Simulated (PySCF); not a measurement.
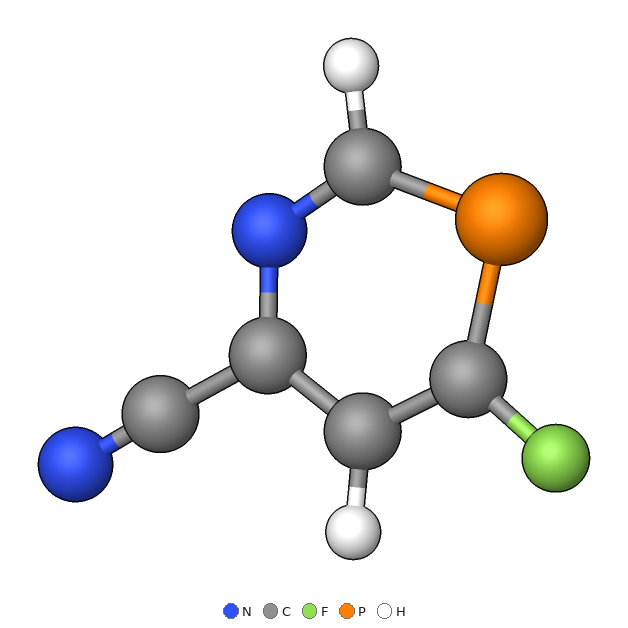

Computed geometry: GFN2-xTB optimisation. No frequency run is at hand to confirm it as a minimum. Method: B3LYP/pcJ-1, gas phase (PySCF 2.14.0).

What does the calculation give?

The species is C5H2FN2P (`N#Cc1cc(F)pcn1`).
- dipole moment: 3.41 D

The geometry is semi-empirical. Around P such bond lengths and angles can be off by a tenth of an ångström or more and by several degrees, and values that hang on the shape move with them.

The B3LYP/pcJ-1 indirect spin-spin coupling run behind this (11 atoms in its input) took 2 min of wall time on one thread (processor not recorded).
